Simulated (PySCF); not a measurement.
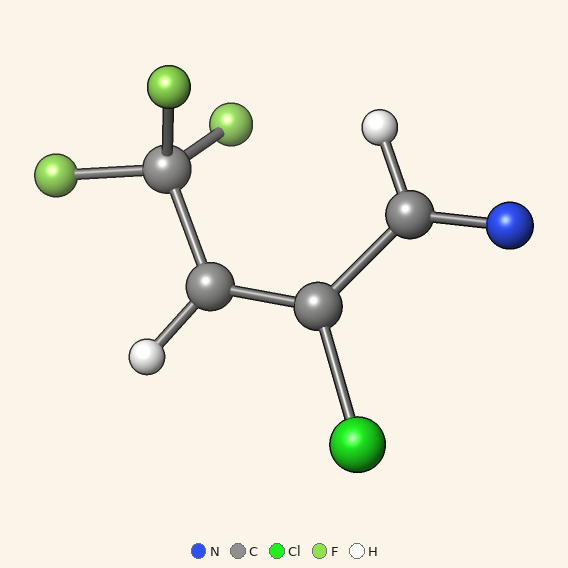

State: neutral, doublet. The computed structure is the end point of a GFN2-xTB optimisation. No frequency run is at hand to confirm it as a minimum. Method: UKS B3LYP, pcH-1 on C Cl F H N, non-relativistic (PySCF 2.14.0).

Estimate the ⟨S²⟩ of the determinant.

Answer. 0.762.

Estimate the isotropic g value.

Answer. 2.00362.

The PySCF run behind this (11 atoms in its input) took 86 s on one thread of Arm Neoverse V2, with a peak memory of 0.92 GiB. The host was shared with other jobs.
